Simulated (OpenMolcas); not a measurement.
Run report: InCl2O, single-point calculation (part 1 of 3)

- system: InCl2O, multiplicity 2, SMILES [O][In]([Cl])[Cl]
- method: CASSCF/ANO-R1, sfX2C (OpenMolcas 26.06)

The geometry comes from this level: PBE0-D4/def2-TZVP.

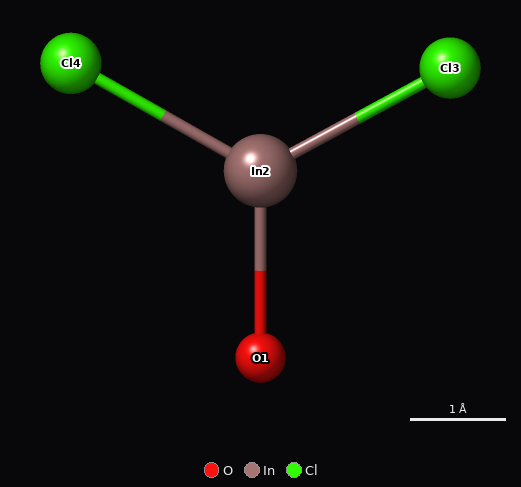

Figure 1. The structure as given in the input (ball-and-stick view, seen at a tilt; atoms are numbered from 1 in the order of the input). Sticks mark near contacts. Bond lengths as drawn: Cl–In 2.29 Å and In–O 1.99 Å.

## Input
```
>>> EXPORT MOLCAS_PRINT=2

&GATEWAY
 Coord=struct.xyz
 Basis=ANO-R0
 Group=NoSym

&SEWARD

&RASSCF
 FileOrb=$CurrDir/step1.RasOrb
 Alter=2
 1 38 45
 1 47 48
 Spin=2
 Nactel=3 0 0
 Inactive=44
 Ras2=3
 OrbListing=Nothing
>>> COPY $Project.RunFile RUNFIL1
>>> COPY $Project.RasOrb INPORB

&GATEWAY
 Coord=struct.xyz
 Basis=ANO-R1
 Group=NoSym
 RICD

&SEWARD
>>> COPY $Project.RunFile RUNFIL2

&EXPBAS

&RASSCF
 FileOrb=$Project.ExpOrb
 Spin=2
 Nactel=3 0 0
 Inactive=44
 Ras2=3
 OrbListing=Nothing
```

## File struct.xyz
```
4

O      0.606300     1.014000     1.667600
In     0.031700     0.016000     0.045400
Cl     0.741600    -2.145000    -0.248200
Cl    -1.324100     1.054700    -1.485200
```

Command:
```bash
export MOLCAS_MEM=1860
pymolcas step2.input > step2.log
```

## Output
```
--- Start Module: gateway ---

                                              &GATEWAY

                       available to each process: 1.9 GB of memory, 1 thread

++    Symmetry information:
      ---------------------

                    Character Table for C1

                             E
                    a        1  x, y, xy, Rz, z, xz, Ry, yz, Rx, I
--

++    Basis set information:
      ----------------------

      Basis set label: O.ANO-R...2S1P.

      Electronic valence basis set:
      ------------------
      Associated Effective Charge   8.000000 au
      Associated Actual Charge      8.000000 au
      Nuclear Model: Finite nucleus - Gaussian distribution
        Gaussian exponent, Xi/bohr**(-2):  5.86314E+08

      Shell  nPrim  nBasis  Cartesian Spherical Contaminant
         s      13       2        X
         p       8       1        X

      Basis set label: IN.ANO-R...5S4P2D.

      Electronic valence basis set:
      ------------------
      Associated Effective Charge  49.000000 au
      Associated Actual Charge     49.000000 au
      Nuclear Model: Finite nucleus - Gaussian distribution
        Gaussian exponent, Xi/bohr**(-2):  1.95486E+08

      Shell  nPrim  nBasis  Cartesian Spherical Contaminant
         s      23       5        X
         p      18       4        X
         d      12       2                 X

      Basis set label: CL.ANO-R...3S2P.

      Electronic valence basis set:
      ------------------
      Associated Effective Charge  17.000000 au
      Associated Actual Charge     17.000000 au
      Nuclear Model: Finite nucleus - Gaussian distribution
        Gaussian exponent, Xi/bohr**(-2):  3.84638E+08

      Shell  nPrim  nBasis  Cartesian Spherical Contaminant
         s      17       3        X
         p      11       2        X
--

++    Molecular structure info:
      -------------------------

                    ************************************************
                    **** Cartesian Coordinates / bohr, angstrom ****
                    ************************************************

     Center  Label                x              y              z                     x              y              z
        1      O1               1.145741       1.916182       3.151307              0.606300       1.014000       1.667600
        2      IN2              0.059904       0.030236       0.085794              0.031700       0.016000       0.045400
        3      CL3              1.401421      -4.053463      -0.469030              0.741600      -2.145000      -0.248200
        4      CL4             -2.502186       1.993094      -2.806621             -1.324100       1.054700      -1.485200

                    ***************************************
                    *    InterNuclear Distances / bohr    *
                    ***************************************

               1 O1            2 IN2           3 CL3           4 CL4
    1 O1       0.000000
    2 IN2      3.759416        0.000000
    3 CL3      6.986335        4.334061        0.000000
    4 CL4      6.986430        4.333957        7.567254        0.000000

                    *******************************************
                    *    InterNuclear Distances / angstrom    *
                    *******************************************

               1 O1            2 IN2           3 CL3           4 CL4
    1 O1       0.000000
    2 IN2      1.989397        0.000000
    3 CL3      3.697009        2.293486        0.000000
    4 CL4      3.697059        2.293431        4.004418        0.000000
--

            Nuclear Potential Energy            565.79683926 au

--- Stop Module: gateway /rc=_RC_ALL_IS_WELL_ ---

--- Start Module: seward ---

                                              &SEWARD

                       available to each process: 1.9 GB of memory, 1 thread

               SEWARD will generate:
                  Multipole Moment integrals up to order  2
                  Kinetic Energy integrals
                  Nuclear Attraction integrals (finite nuclei - Gaussian type)
                  One-Electron Hamiltonian integrals
                  Velocity integrals
                  Relativistic X2C integrals
                  Orbital angular momentum around ( -0.0661  -0.1888  -0.2703 )
                  Velocity quadrupole around ( -0.0661  -0.1888  -0.2703 )
                  Atomic mean-field integrals
                  Two-Electron Repulsion integrals

                   Integrals are discarded if absolute value <: 1.00E-14
                   Integral cutoff threshold is set to       <: 1.00E-16

            Nuclear Potential Energy            565.79683926 au

      Basis set specifications :
      Symmetry species         a
      Basis functions           50

--- Stop Module: seward /rc=_RC_ALL_IS_WELL_ ---
--- Module seward spent 9 seconds ---

--- Start Module: rasscf ---

                                              &RASSCF

                       available to each process: 1.9 GB of memory, 1 thread

      Header of the ONEINT file:
      --------------------------

      OrdInt status: non-squared

      Cartesian coordinates in angstrom:
      -----------------------------------------------------
      No.  Label        X            Y            Z
      -----------------------------------------------------
       1   O1         0.60630000   1.01400000   1.66760000
       2   IN2        0.03170000   0.01600000   0.04540000
       3   CL3        0.74160000  -2.14500000  -0.24820000
       4   CL4       -1.32410000   1.05470000  -1.48520000
      -----------------------------------------------------
      Nuclear repulsion energy =  565.79683926

++    Wave function specifications:
      -----------------------------

      Number of closed shell electrons          88
      Number of electrons in active shells       3
      Max number of holes in RAS1 space          0
      Max nr of electrons in RAS3 space          0
      Number of inactive orbitals               44
      Number of active orbitals                  3
      Number of secondary orbitals               3
      Spin quantum number                      0.5
      State symmetry                             1
--

++    Orbital specifications:
      -----------------------

      Symmetry species                           1
                                                 a
      Frozen orbitals                            0
      Inactive orbitals                         44
      Active orbitals                            3
      RAS1 orbitals                              0
      RAS2 orbitals                              3
      RAS3 orbitals                              0
      Secondary orbitals                         3
      Deleted orbitals                           0
      Number of basis functions                 50
--

++    CI expansion specifications:
      ----------------------------

      Number of CSFs                             8
      Number of determinants                     9
      Number of root(s) required                 1
      Root chosen for geometry opt.              1
      CI root used                               1

      highest root included in the CI            1
      max. size of the explicit Hamiltonian      8
--

++    Optimization specifications:
      ----------------------------

      RASSCF algorithm: Conventional
      Maximum number of macro iterations       200
      Maximum number of SX iterations          100
      Threshold for RASSCF energy            1.000E-08
      Threshold for max MO rotation          1.000E-01
      Threshold for max BLB element          1.000E-04
      Level shift parameter                  5.000E-01
      Make Quasi-Newton update
--

      The MO-coefficients are taken from the file:
      step1.RasOrb
      Title: RASSCF canonical orbitals for CASPT2

      Total molecular charge    0.00

      Molecular orbitals exchanged:
        In symmetry  1 :  38  45
        In symmetry  1 :  47  48

      ************************************************************************************************************************
      *                                            Wave function control section                                             *
      ************************************************************************************************************************

                                         RASSCF iterations: Energy and convergence statistics
                                         ----------------------------------------------------

          iter iter root      energy       change     param      element    value   shift minimum  type update hh:mm:ss
 Nr of preliminary CI iterations:   1
      Total energies have been shifted. Add                -6000.00 au
        1   1    4    1  -874.89687945    0.00E+00   1.23E-01*  36  47 1 -2.45E-03*  0.31   0.00    SX    NO    0:00:00
        2   1    5    1  -874.89753805   -6.59E-04*  1.50E-01*  38  47 1 -2.42E-03*  0.31   0.00    SX    NO    0:00:00
        3   1    6    1  -874.89902287   -1.48E-03*  2.04E-01*  38  47 1 -4.84E-03*  0.31   0.00    SX    NO    0:00:00
        4   1    7    1  -874.90399893   -4.98E-03*  2.16E-01*  38  47 1 -9.54E-03*  0.30   0.00    SX    NO    0:00:00
        5   1   13    1  -874.91410965   -1.01E-02*  1.66E-01*  38  45 1 -1.24E-02*  0.28   2.50    LS   YES    0:00:00
        6   1   10    1  -874.92223867   -8.13E-03*  1.96E-01*  42  48 1  1.10E-02*  0.28   1.78    QN   YES    0:00:00
        7   1    7    1  -874.92588656   -3.65E-03* -3.42E-02   38  47 1  1.61E-02*  0.28   0.88    QN   YES    0:00:00
        8   1    7    1  -874.92642328   -5.37E-04* -4.08E-02   38  47 1  8.42E-03*  0.28   1.73    QN   YES    0:00:00
        9   1    7    1  -874.92684552   -4.22E-04* -1.04E-02   45  50 1 -4.13E-03*  0.28   1.08    QN   YES    0:00:00
       10   1    6    1  -874.92690645   -6.09E-05*  1.37E-02   45  50 1 -2.53E-03*  0.28   1.59    QN   YES    0:00:00
       11   1    6    1  -874.92694335   -3.69E-05*  5.66E-03   39  48 1 -1.46E-03*  0.28   0.81    QN   YES    0:00:00
       12   1    6    1  -874.92694724   -3.89E-06* -8.07E-04   42  48 1  1.06E-03*  0.28   0.69    QN   YES    0:00:00
       13   1    6    1  -874.92694887   -1.63E-06* -1.21E-03   42  48 1  4.69E-04*  0.28   2.50    LS   YES    0:00:00
       14   1    5    1  -874.92694964   -7.66E-07*  8.36E-04   45  50 1  2.11E-04*  0.28   0.83    QN   YES    0:00:00
       15   1    5    1  -874.92694980   -1.65E-07*  3.43E-04   42  48 1  3.03E-04*  0.28   0.83    QN   YES    0:00:00
       16   1    5    1  -874.92694993   -1.22E-07*  1.25E-04   39  48 1  9.00E-05   0.28   1.26    QN   YES    0:00:00
       17   1    4    1  -874.92694996   -3.70E-08*  7.99E-05   39  48 1  4.37E-05   0.28   1.33    QN   YES    0:00:00
       18   1    4    1  -874.92694998   -1.28E-08* -1.45E-05   39  48 1  8.59E-06   0.28   1.05    QN   YES    0:00:00
       19   1    4    1  -874.92694998   -1.05E-09   9.64E-04   39  48 1  1.15E-05   0.28   1.24    QN   YES    0:00:00
      Convergence after 19 iterations
       20   1    4    1  -874.92694874    1.24E-06*  9.64E-04   42  48 1 -7.12E-04*  0.28   1.24    QN   YES    0:00:00

      ************************************************************************************************************************
                                                      Wave function printout:
                       occupation of active orbitals, and spin coupling of open shells (u,d: Spin up or down)
      ************************************************************************************************************************

      Note: transformation to natural orbitals
      has been made, which may change the order of the CSFs.

      printout of CI-coefficients larger than  0.05 for root  1
      energy=   -6874.926949
      conf/sym  111     Coeff  Weight
             1  2u0  -0.96941 0.93975
             4  udu   0.10418 0.01085
             6  uud   0.06015 0.00362
             8  0u2  -0.21395 0.04577

      Natural orbitals and occupation numbers for root  1
      sym 1:   1.893980   1.000000   0.106020

      ************************************************************************************************************************
      *                                                    Final results                                                     *
      ************************************************************************************************************************

++    Final optimization conditions:
      ------------------------------

      Average CI energy                           -6874.92694874
      RASSCF energy for state  1                  -6874.92694874
      Super-CI energy                                -0.00000000
      RASSCF energy change                            0.00000124
      Max change in MO coefficients               8.318E-04
      Max non-diagonal density matrix element     9.645E-04
      Maximum BLB matrix element                 -7.118E-04
      (orbital pair  42,  48 in symmetry   1)
      Norm of electronic gradient            9.290E-04
--

      Final state energy(ies):
      ------------------------

::    RASSCF root number  1 Total energy:  -6874.92694874
      Von Neumann Entropy (Root   1) =  0.79905

      Mulliken population analysis for root number:  1
      -----------------------------------------------

++    Molecular charges:
      ------------------

      Mulliken charges per centre
      ---------------------------

                O1      IN2     CL3     CL4
      Total    8.1337 48.1969 17.3347 17.3347

      N-E     -0.1337  0.8031 -0.3347 -0.3347

      Total electronic charge=   91.000000

      Total            charge=   -0.000000
--

      Expectation values of various properties for root number:  1
      -----------------------------------------------------------

++    Molecular properties:
      ---------------------

      Charge (e):
                      =   -0.0000
      Dipole Moment (debye):
      Origin of the operator (angstrom)=   -0.0350   -0.0999   -0.1430
                   X=  5.9328E-01               Y=  1.0309E+00               Z=  1.6749E+00           Total=  2.0543E+00
      Quadrupole Moment (debye*angstrom):
      Origin of the operator (angstrom)=   -0.0350   -0.0999   -0.1430
                  XX= -5.4976E+01              XY=  4.3915E+00              XZ= -3.6460E+00              YY= -6.0943E+01
                  YZ=  4.7460E-01              ZZ= -5.6646E+01
      In traceless form (debye*angstrom)
                  XX=  3.8182E+00              XY=  6.5873E+00              XZ= -5.4690E+00              YY= -5.1323E+00
                  YZ=  7.1190E-01              ZZ=  1.3140E+00
--

      Mulliken spin population analysis for root number:  1
      ---------------------------------------------------

++    Molecular charges:
      ------------------

      Mulliken spin population per centre
      ---------------------------

                O1      IN2     CL3     CL4
      Total    1.0896 -0.0731 -0.0082 -0.0082

      Total electronic spin=    1.000000
--

      LoProp population analysis for root number:  1
      -----------------------------------------------

++    LoProp analysis:
      ----------------

++    Static properties:
      ------------------

      LoProp Charges per center

                   O1       IN2      CL3      CL4
      Nuclear      8.0000  49.0000  17.0000  17.0000
      Electronic  -8.0717 -48.4761 -17.2261 -17.2261

      Total       -0.0717   0.5239  -0.2261  -0.2261
--

      Natural Bond Order analysis for root number:  1
```

Cost: the OpenMolcas run behind this (4 atoms in its input) took 46 s of wall time on one thread of Intel Xeon Platinum 8259CL (Skylake/Cascade Lake). The host was shared with other jobs, which can slow a run.
